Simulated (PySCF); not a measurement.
**C₂H₇FOSi₂: NMR shifts at several levels of theory**

How much do the NMR shifts of C₂H₇FOSi₂ (`O[Si@H]1C[Si@@H](F)C1`) depend on the level of theory, and what does each level cost?

Programs: PySCF 2.14.0, with density-fitted response routines of our own. Each step states its level of theory. These are calculated values for one molecule in the gas phase, unless marked as measured. Atoms are numbered from 0 throughout.

## Step 1: Starting geometry

13 atoms, charge 0, multiplicity 1; geometry from: GFN2-xTB. The atoms were then displaced at random by about 0.01 Å, so the start is not that level's minimum.

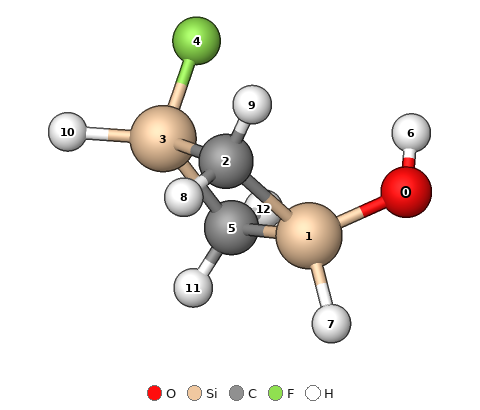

As it starts; oxygen red, silicon light orange, carbon grey, fluorine green, hydrogen white, atoms numbered.

## Step 2: Geometry optimisation at PBE0-D3(BJ)/def2-SVP

Job settings and geometry (Å):

```
{"job": {"xc": "PBE0", "basis": "def2-SVP", "d3": "d3bj", "grid": 1, "shake": 0.01, "kind": "geom"}, "charge": 0, "multiplicity": 1}
O     -0.794850    -1.409550    -1.743510
Si     0.128750    -0.173140    -1.235050
C     -0.784110     1.135510    -0.149900
Si     0.097340     0.446320     1.426220
F     -0.983210    -0.546010     2.180770
C      1.200610    -0.589340     0.306650
H     -1.373730    -1.851300    -1.138360
H      0.794860     0.247420    -2.473280
H     -0.476080     2.165400    -0.344620
H     -1.853150     1.110130    -0.146980
H      0.565070     1.290620     2.498490
H      2.222460    -0.204950     0.258860
H      1.261840    -1.637990     0.550400
```

The run is started by

```bash
OMP_NUM_THREADS=1 python probes_run.py task.json out
```

One launch serves the whole session: the jobs run in the order shown.

Output:

```text
step   0  E = -833.70258938  max force = 0.031873
step   1  E = -833.71026560  max force = 0.005621
step   2  E = -833.71089186  max force = 0.001567
step   3  E = -833.71096305  max force = 0.000851
step   4  E = -833.71101157  max force = 0.000657
step   5  E = -833.71103214  max force = 0.000559
step   6  E = -833.71105555  max force = 0.000679
step   7  E = -833.71107459  max force = 0.000805
step   8  E = -833.71110705  max force = 0.001179
step   9  E = -833.71116165  max force = 0.001138
step  10  E = -833.71124360  max force = 0.001958
step  11  E = -833.71129249  max force = 0.001971
step  12  E = -833.71138390  max force = 0.001478
step  13  E = -833.71140988  max force = 0.000809
step  14  E = -833.71144325  max force = 0.000694
step  15  E = -833.71145850  max force = 0.001007
step  16  E = -833.71147130  max force = 0.000866
step  17  E = -833.71147695  max force = 0.000419
optimisation converged
```

Run time: 1.9 min. Hardware: 1 thread of Arm Neoverse V1, shared host; peak memory 0.52 GiB.

The steps of the relaxation:

```csv
step,energy from step 0 (eV),largest force component (eV/Å)
0,0.0000,1.6390
1,-0.2089,0.2890
2,-0.2259,0.0806
3,-0.2279,0.0438
4,-0.2292,0.0338
5,-0.2297,0.0287
6,-0.2304,0.0349
7,-0.2309,0.0414
8,-0.2318,0.0606
9,-0.2333,0.0585
10,-0.2355,0.1007
11,-0.2368,0.1014
12,-0.2393,0.0760
13,-0.2400,0.0416
14,-0.2409,0.0357
15,-0.2413,0.0518
16,-0.2417,0.0445
17,-0.2418,0.0215
```

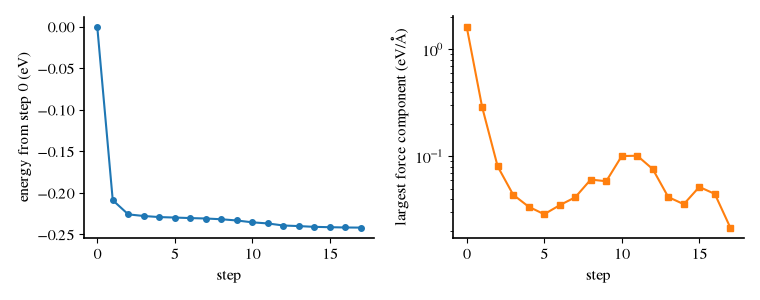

Energy and largest force along the relaxation.

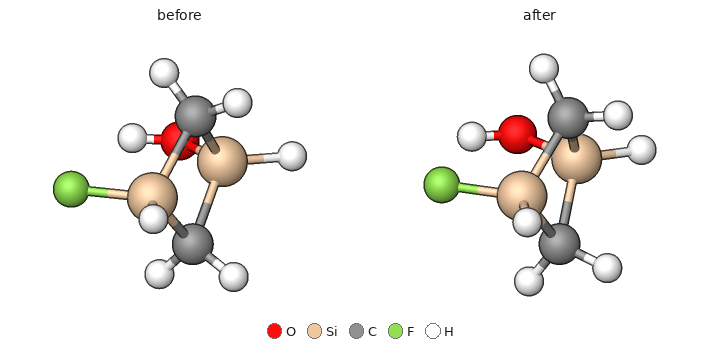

The geometry before (left) and after (right).

Distances of close pairs at the start and the end, largest changes first:

```csv
bond,before (Å),after (Å),change (Å)
C2–Si3,1.933,1.879,-0.054
Si3–H10,1.443,1.490,+0.048
O0–Si1,1.625,1.664,+0.039
C2–H9,1.069,1.100,+0.030
Si1–C2,1.930,1.906,-0.024
C5–H12,1.078,1.099,+0.021
Si1–H7,1.468,1.488,+0.020
Si1–C5,1.923,1.906,-0.018
```

The next job starts from the end point, and lists it.

```csv
at the end point,value
point group (found at 0.08 Å tolerance),Cs
"rotational constants (GHz, main isotopes)","3.551, 1.848, 1.692"
dipole moment (D),1.53
```

## Step 3: NMR shieldings: PBE0/6-31G*

Job settings and geometry (Å):

```
{"job": {"kind": "nmr", "xc": "PBE0", "basis": "6-31G*", "pop": true}, "charge": 0, "multiplicity": 1}
O     -1.172427    -1.501044    -1.316073
Si    -0.023578    -0.307233    -1.165816
C     -0.645919     1.223558    -0.216011
Si     0.138591     0.450929     1.306679
F     -0.975891    -0.503792     2.032565
C      1.232798    -0.632302     0.229512
H     -1.629493    -1.757177    -0.508286
H      0.512441    -0.095997    -2.537593
H     -0.086370     2.122977    -0.530569
H     -1.719361     1.461507    -0.218782
H      0.734548     1.309767     2.368858
H      2.188198    -0.122641     0.008295
H      1.451985    -1.664892     0.537058
```

With the program's defaults for keys left out, this is: GIAO PBE0/6-31G* NMR shielding, non-relativistic, gas phase.

Output:

```text
coarse grid: 11936 points
cycle   1  E = -833.9170354574  dE =  6.121e-01  |g| = 9.218e-01  |ddm| = 3.193e+00
cycle   2  E = -833.7504514892  dE =  1.666e-01  |g| = 1.322e+00  |ddm| = 1.838e+00
cycle   3  E = -834.0808095836  dE = -3.304e-01  |g| = 1.329e-01  |ddm| = 1.181e+00
cycle   4  E = -834.0845531469  dE = -3.744e-03  |g| = 4.165e-02  |ddm| = 1.628e-01
cycle   5  E = -834.0850084413  dE = -4.553e-04  |g| = 4.699e-03  |ddm| = 4.575e-02
cycle   6  E = -834.0850134155  dE = -4.974e-06  |g| = 1.642e-03  |ddm| = 5.930e-03
final grid: 106688 points
cycle   7  E = -834.0307018820  dE = -1.262e-05  |g| = 7.575e-03  |ddm| = 1.643e-02
cycle   8  E = -834.0306876641  dE =  1.422e-05  |g| = 1.105e-02  |ddm| = 1.651e-02
cycle   9  E = -834.0307154641  dE = -2.780e-05  |g| = 8.464e-04  |ddm| = 9.855e-03
cycle  10  E = -834.0307156079  dE = -1.438e-07  |g| = 8.369e-05  |ddm| = 6.908e-04
cycle  11  E = -834.0307156097  dE = -1.798e-09  |g| = 3.175e-05  |ddm| = 1.527e-04
cycle  12  E = -834.0307156099  dE = -2.458e-10  |g| = 8.235e-06  |ddm| = 3.888e-05
converged SCF energy = -834.0307156099

GIAO shielding tensors (ppm)
atom      isotropic    diamagn.    paramagn.     s11        s22        s33       span
  0 O      293.165     390.999     -97.835    276.729    292.652    310.114     33.385
  1 Si     393.883     881.233    -487.351    372.692    379.249    429.707     57.015
  2 C      181.254     256.259     -75.006    171.690    181.374    190.697     19.007
  3 Si     371.532     880.600    -509.068    338.159    361.598    414.839     76.680
  4 F      368.893     469.342    -100.449    361.248    370.782    374.649     13.401
  5 C      181.190     256.268     -75.078    171.645    181.315    190.610     18.965
  6 H       30.865      29.527       1.338     22.804     28.756     41.034     18.230
  7 H       26.074      29.491      -3.417     22.774     23.786     31.661      8.887
  8 H       31.657      30.521       1.137     28.403     28.821     37.748      9.345
  9 H       31.403      30.239       1.164     27.389     27.926     38.893     11.503
 10 H       25.732      29.035      -3.303     22.355     23.411     31.431      9.076
 11 H       31.664      30.522       1.142     28.412     28.838     37.741      9.328
 12 H       31.391      30.218       1.173     27.380     27.903     38.892     11.512
```

Wall time 9.9 s (1 thread of Arm Neoverse V1, shared host); peak memory 0.63 GiB.

Shifts follow as δ = σ(reference) − σ, with reference shieldings (ppm) from runs at the same level and on the same kind of geometry: ¹H TMS 31.96, ¹³C TMS 194.1, ²⁹Si TMS 418.1, ¹⁹F CFCl3 198.9, ¹⁷O H2O 324.2. The references are single molecules in the gas phase, so shifts against H2O, NH3, PH3, H3PO4 or CFCl3 are not on the usual liquid scales and can be off by tens of ppm. Atoms listed in one row are averaged.

```csv
atoms,environment,σ (ppm),δ (ppm)
"C2, C5",sp3 CH2 bonded to 2 Si,181.2,12.9
H10,,25.73,6.23
H7,,26.07,5.89
H6,hydrogen on an oxygen bonded to Si,30.86,1.10
"H9, H12",hydrogen on an sp3 CH2 bonded to 2 Si,31.40,0.57
"H8, H11",hydrogen on an sp3 CH2 bonded to 2 Si,31.66,0.30
O0,"oxygen bonded to Si, H",293.2,31.0
Si3,,371.5,46.6
Si1,,393.9,24.2
F4,fluorine bonded to Si,368.9,-170.0
```

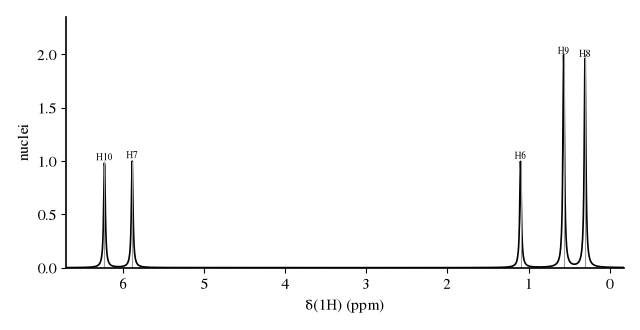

¹H lines at the computed shifts, without couplings. Lines are broadened to a width of 0.02 ppm (Lorentzian).

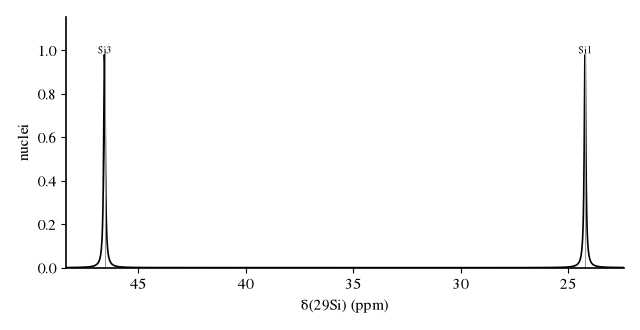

²⁹Si lines at the computed shifts, without couplings. Lines are broadened to a width of 0.09 ppm (Lorentzian).

Charges from the same density, by scheme (e):

```csv
atoms,Mulliken,IAO,Hirshfeld,ESP fit
O0,-0.74,-0.76,-0.31,-0.73
Si1,0.80,1.12,0.38,0.88
"C2, C5",-0.82,-0.89,-0.25,-0.92
Si3,0.82,1.18,0.39,0.84
F4,-0.41,-0.53,-0.21,-0.32
```

Mulliken charges:

O0 -0.74; Si1 0.80; C2 -0.82; Si3 0.82; F4 -0.41; C5 -0.82; H6 0.45; H7 -0.07; H8 0.21; H9 0.22; H10 -0.09; H11 0.21; H12 0.22

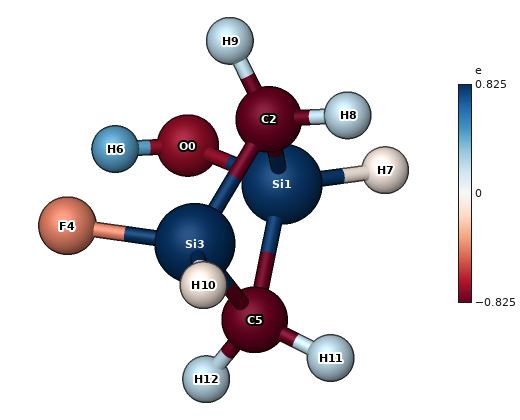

Mulliken charges, as colours on the atoms.

Mayer bond orders: O0–Si1 1.05, Si1–C2 0.89, C2–Si3 0.94, Si3–F4 0.94, Si3–C5 0.94, C5–Si1 0.89.

Ring of atoms Si1, C2, Si3, C5: NICS(0) -1.2, NICS(1) -2.4, NICS(1)zz 1.8 ppm (means of both faces; NICS(1) differs between them: -3.7 and -1.0).

## Step 4: NMR shieldings: PBE0/6-311+G(2d,p)

The job, as its differences from that of step 3:

```diff
@@ -1,2 +1,2 @@
-{"job": {"kind": "nmr", "xc": "PBE0", "basis": "6-31G*", "pop": true}, "charge": 0, "multiplicity": 1}
+{"job": {"kind": "nmr", "xc": "PBE0", "basis": "6-311+G(2d,p)", "pop": true}, "charge": 0, "multiplicity": 1}
 O     -1.172427    -1.501044    -1.316073
```

Method: GIAO PBE0/6-311+G(2d,p) NMR shielding, non-relativistic, gas phase.

Output:

```text
coarse grid: 11936 points
cycle   1  E = -834.0100131048  dE =  5.807e-01  |g| = 9.613e-01  |ddm| = 3.000e+00
cycle   2  E = -833.7990928248  dE =  2.109e-01  |g| = 1.455e+00  |ddm| = 1.609e+00
cycle   3  E = -834.1735840033  dE = -3.745e-01  |g| = 1.509e-01  |ddm| = 1.039e+00
cycle   4  E = -834.1777738515  dE = -4.190e-03  |g| = 5.282e-02  |ddm| = 1.410e-01
cycle   5  E = -834.1784441869  dE = -6.703e-04  |g| = 8.178e-03  |ddm| = 4.958e-02
cycle   6  E = -834.1784566894  dE = -1.250e-05  |g| = 2.287e-03  |ddm| = 1.139e-02
cycle   7  E = -834.1784576826  dE = -9.932e-07  |g| = 9.041e-04  |ddm| = 2.314e-03
final grid: 106688 points
cycle   8  E = -834.1883420876  dE = -4.573e-05  |g| = 7.419e-03  |ddm| = 3.662e-02
cycle   9  E = -834.1883298525  dE =  1.224e-05  |g| = 1.044e-02  |ddm| = 1.266e-02
cycle  10  E = -834.1883538662  dE = -2.401e-05  |g| = 1.100e-03  |ddm| = 8.122e-03
cycle  11  E = -834.1883540607  dE = -1.945e-07  |g| = 2.686e-04  |ddm| = 8.329e-04
cycle  12  E = -834.1883540759  dE = -1.524e-08  |g| = 4.974e-05  |ddm| = 2.265e-04
cycle  13  E = -834.1883540765  dE = -5.912e-10  |g| = 1.279e-05  |ddm| = 6.833e-05
converged SCF energy = -834.1883540765

GIAO shielding tensors (ppm)
atom      isotropic    diamagn.    paramagn.     s11        s22        s33       span
  0 O      284.345     383.369     -99.025    276.660    283.699    292.675     16.015
  1 Si     335.808     876.684    -540.877    303.621    322.957    380.845     77.223
  2 C      171.866     247.526     -75.660    160.518    172.584    182.496     21.979
  3 Si     313.888     876.133    -562.245    272.903    306.153    362.609     89.705
  4 F      362.175     464.042    -101.867    356.239    360.346    369.939     13.700
  5 C      171.791     247.544     -75.753    160.464    172.531    182.379     21.915
  6 H       30.529      31.416      -0.887     22.723     27.980     40.884     18.161
  7 H       25.628      28.179      -2.551     22.399     23.749     30.736      8.337
  8 H       30.964      29.744       1.220     28.051     28.364     36.477      8.426
  9 H       30.737      30.281       0.456     27.221     27.547     37.443     10.222
 10 H       25.213      28.238      -3.026     22.021     23.183     30.434      8.412
 11 H       30.970      29.741       1.229     28.059     28.377     36.475      8.416
 12 H       30.727      30.261       0.466     27.218     27.520     37.443     10.224
```

Run time: 25 s. Hardware: 1 thread of Arm Neoverse V1, shared host; peak memory 0.94 GiB.

Key values: δ C2 14.6, O0 42.2, Si3 30.5, Si1 8.6, H10 6.30, H7 5.88 ppm (means over like atoms).

## Step 5: NMR shieldings: PBE0/def2-SVP

The job, as its differences from that of step 4:

```diff
@@ -1,2 +1,2 @@
-{"job": {"kind": "nmr", "xc": "PBE0", "basis": "6-311+G(2d,p)", "pop": true}, "charge": 0, "multiplicity": 1}
+{"job": {"kind": "nmr", "xc": "PBE0", "basis": "def2-SVP", "pop": true}, "charge": 0, "multiplicity": 1}
 O     -1.172427    -1.501044    -1.316073
```

With the program's defaults for keys left out, this is: GIAO PBE0/def2-SVP NMR shielding, non-relativistic, gas phase.

Output:

```text
coarse grid: 11936 points
cycle   1  E = -833.4280648736  dE =  5.664e-01  |g| = 9.080e-01  |ddm| = 3.572e+00
cycle   2  E = -833.2616831665  dE =  1.664e-01  |g| = 1.311e+00  |ddm| = 2.253e+00
cycle   3  E = -833.5865819581  dE = -3.249e-01  |g| = 1.279e-01  |ddm| = 1.477e+00
cycle   4  E = -833.5900145728  dE = -3.433e-03  |g| = 4.276e-02  |ddm| = 1.621e-01
cycle   5  E = -833.5904968972  dE = -4.823e-04  |g| = 4.941e-03  |ddm| = 4.833e-02
cycle   6  E = -833.5905025268  dE = -5.630e-06  |g| = 1.481e-03  |ddm| = 6.989e-03
final grid: 106688 points
cycle   7  E = -833.7002317522  dE = -1.315e-05  |g| = 7.867e-03  |ddm| = 2.151e-02
cycle   8  E = -833.7002153422  dE =  1.641e-05  |g| = 1.173e-02  |ddm| = 1.774e-02
cycle   9  E = -833.7002458575  dE = -3.052e-05  |g| = 7.505e-04  |ddm| = 1.092e-02
cycle  10  E = -833.7002459722  dE = -1.147e-07  |g| = 9.748e-05  |ddm| = 7.911e-04
cycle  11  E = -833.7002459745  dE = -2.316e-09  |g| = 2.860e-05  |ddm| = 1.454e-04
cycle  12  E = -833.7002459747  dE = -1.789e-10  |g| = 1.013e-05  |ddm| = 3.826e-05
converged SCF energy = -833.7002459747

GIAO shielding tensors (ppm)
atom      isotropic    diamagn.    paramagn.     s11        s22        s33       span
  0 O      301.918     386.527     -84.609    284.038    306.001    315.714     31.676
  1 Si     407.321     880.917    -473.596    378.195    396.119    447.648     69.453
  2 C      181.667     255.366     -73.699    171.111    182.377    191.513     20.401
  3 Si     384.083     880.747    -496.664    344.218    376.786    431.244     87.026
  4 F      372.002     468.578     -96.577    364.082    374.592    377.331     13.250
  5 C      181.608     255.383     -73.775    171.066    182.327    191.431     20.365
  6 H       30.290      32.507      -2.217     21.973     27.780     41.119     19.146
  7 H       25.743      29.344      -3.601     22.376     23.535     31.318      8.942
  8 H       31.033      31.190      -0.158     27.707     28.400     36.993      9.286
  9 H       30.771      31.167      -0.395     26.840     27.349     38.125     11.285
 10 H       25.399      29.008      -3.608     22.062     23.145     30.992      8.930
 11 H       31.039      31.190      -0.151     27.717     28.414     36.987      9.270
 12 H       30.760      31.149      -0.388     26.833     27.325     38.123     11.290
```

Wall time 11 s (1 thread of Arm Neoverse V1, shared host); peak memory 0.69 GiB.

This run: δ C2 12.1, O0 41.1, Si3 23.1, Si1 -0.1, H10 5.94, H7 5.60 ppm (means over like atoms).

## Step 6: Shielding tensors: PBE0/def2-TZVP

The job, as its differences from that of step 5:

```diff
@@ -1,2 +1,2 @@
-{"job": {"kind": "nmr", "xc": "PBE0", "basis": "def2-SVP", "pop": true}, "charge": 0, "multiplicity": 1}
+{"job": {"kind": "nmr", "xc": "PBE0", "basis": "def2-TZVP", "pop": true}, "charge": 0, "multiplicity": 1}
 O     -1.172427    -1.501044    -1.316073
```

Level: GIAO PBE0/def2-TZVP NMR shielding, non-relativistic, gas phase.

Output:

```text
coarse grid: 11936 points
cycle   1  E = -834.0552770316  dE =  5.771e-01  |g| = 9.585e-01  |ddm| = 2.758e+00
cycle   2  E = -833.8542723444  dE =  2.010e-01  |g| = 1.441e+00  |ddm| = 1.706e+00
cycle   3  E = -834.2191773489  dE = -3.649e-01  |g| = 1.423e-01  |ddm| = 1.209e+00
cycle   4  E = -834.2229508854  dE = -3.774e-03  |g| = 5.150e-02  |ddm| = 1.265e-01
cycle   5  E = -834.2235886385  dE = -6.378e-04  |g| = 7.221e-03  |ddm| = 4.031e-02
cycle   6  E = -834.2235988211  dE = -1.018e-05  |g| = 2.010e-03  |ddm| = 7.208e-03
cycle   7  E = -834.2235995940  dE = -7.729e-07  |g| = 8.372e-04  |ddm| = 1.807e-03
final grid: 106688 points
cycle   8  E = -834.2195806806  dE = -4.599e-05  |g| = 7.177e-03  |ddm| = 3.309e-02
cycle   9  E = -834.2195699780  dE =  1.070e-05  |g| = 9.901e-03  |ddm| = 1.138e-02
cycle  10  E = -834.2195920006  dE = -2.202e-05  |g| = 1.057e-03  |ddm| = 6.777e-03
cycle  11  E = -834.2195921808  dE = -1.802e-07  |g| = 2.414e-04  |ddm| = 7.188e-04
cycle  12  E = -834.2195921924  dE = -1.156e-08  |g| = 5.362e-05  |ddm| = 2.232e-04
cycle  13  E = -834.2195921931  dE = -6.812e-10  |g| = 1.243e-05  |ddm| = 5.804e-05
converged SCF energy = -834.2195921931

GIAO shielding tensors (ppm)
atom      isotropic    diamagn.    paramagn.     s11        s22        s33       span
  0 O      283.491     385.269    -101.778    279.416    282.604    288.455      9.039
  1 Si     324.093     875.610    -551.517    291.976    311.360    368.942     76.965
  2 C      172.596     249.658     -77.062    161.113    173.095    183.581     22.468
  3 Si     302.907     876.403    -573.496    263.068    295.442    350.211     87.143
  4 F      355.358     469.267    -113.909    347.118    352.573    366.383     19.264
  5 C      172.523     249.687     -77.165    161.073    173.037    183.458     22.385
  6 H       30.491      31.262      -0.771     22.885     27.874     40.713     17.828
  7 H       25.513      28.930      -3.417     22.367     23.615     30.558      8.191
  8 H       30.981      29.945       1.036     28.061     28.395     36.486      8.425
  9 H       30.761      29.960       0.800     27.247     27.667     37.368     10.121
 10 H       25.130      28.666      -3.536     22.029     23.098     30.262      8.233
 11 H       30.987      29.946       1.041     28.070     28.409     36.483      8.414
 12 H       30.750      29.944       0.807     27.240     27.643     37.369     10.129
```

Wall time 30 s (1 thread of Arm Neoverse V1, shared host); peak memory 0.97 GiB.

In short: δ C2 14.1, O0 49.1, Si3 28.7, Si1 7.5, H10 6.35, H7 5.97 ppm (means over like atoms).

## Step 7: NMR shieldings: PBE0/cc-pVDZ

The job, as its differences from that of step 6:

```diff
@@ -1,2 +1,2 @@
-{"job": {"kind": "nmr", "xc": "PBE0", "basis": "def2-TZVP", "pop": true}, "charge": 0, "multiplicity": 1}
+{"job": {"kind": "nmr", "xc": "PBE0", "basis": "cc-pVDZ", "pop": true}, "charge": 0, "multiplicity": 1}
 O     -1.172427    -1.501044    -1.316073
```

With the program's defaults for keys left out, this is: GIAO PBE0/cc-pVDZ NMR shielding, non-relativistic, gas phase.

Output:

```text
coarse grid: 11936 points
cycle   1  E = -833.8954113445  dE =  6.602e-01  |g| = 9.194e-01  |ddm| = 6.464e+00
cycle   2  E = -833.7204198344  dE =  1.750e-01  |g| = 1.337e+00  |ddm| = 3.285e+00
cycle   3  E = -834.0569905608  dE = -3.366e-01  |g| = 1.349e-01  |ddm| = 1.899e+00
cycle   4  E = -834.0608527929  dE = -3.862e-03  |g| = 4.339e-02  |ddm| = 2.715e-01
cycle   5  E = -834.0613495124  dE = -4.967e-04  |g| = 5.243e-03  |ddm| = 8.092e-02
cycle   6  E = -834.0613560171  dE = -6.505e-06  |g| = 1.607e-03  |ddm| = 1.216e-02
final grid: 106688 points
cycle   7  E = -834.0722503963  dE = -1.170e-05  |g| = 7.752e-03  |ddm| = 3.991e-02
cycle   8  E = -834.0722348282  dE =  1.557e-05  |g| = 1.137e-02  |ddm| = 2.929e-02
cycle   9  E = -834.0722647409  dE = -2.991e-05  |g| = 8.951e-04  |ddm| = 1.709e-02
cycle  10  E = -834.0722648990  dE = -1.581e-07  |g| = 9.705e-05  |ddm| = 1.383e-03
cycle  11  E = -834.0722649014  dE = -2.410e-09  |g| = 3.070e-05  |ddm| = 2.294e-04
cycle  12  E = -834.0722649016  dE = -2.228e-10  |g| = 1.008e-05  |ddm| = 7.429e-05
converged SCF energy = -834.0722649016

GIAO shielding tensors (ppm)
atom      isotropic    diamagn.    paramagn.     s11        s22        s33       span
  0 O      303.124     385.464     -82.340    279.664    307.359    322.351     42.687
  1 Si     411.858     884.425    -472.567    384.592    403.255    447.728     63.136
  2 C      183.302     250.262     -66.960    172.479    184.763    192.665     20.186
  3 Si     389.320     884.131    -494.811    350.100    384.224    433.636     83.537
  4 F      377.925     467.932     -90.007    360.340    385.989    387.446     27.106
  5 C      183.245     250.262     -67.017    172.438    184.713    192.585     20.147
  6 H       30.417      32.690      -2.273     22.156     28.071     41.024     18.867
  7 H       25.741      29.594      -3.853     22.281     23.534     31.407      9.126
  8 H       30.909      30.357       0.552     27.758     28.262     36.706      8.949
  9 H       30.688      30.336       0.352     26.915     27.220     37.931     11.015
 10 H       25.337      29.298      -3.961     21.878     23.076     31.057      9.179
 11 H       30.914      30.351       0.563     27.766     28.275     36.702      8.937
 12 H       30.678      30.316       0.362     26.910     27.195     37.928     11.019
```

Wall time 12 s (1 thread of Arm Neoverse V1, shared host); peak memory 0.73 GiB.

Key values: δ C2 13.5, O0 40.2, Si3 29.3, Si1 6.7, H10 5.95, H7 5.55 ppm (means over like atoms).

(Part 1 of 2 ends here.)
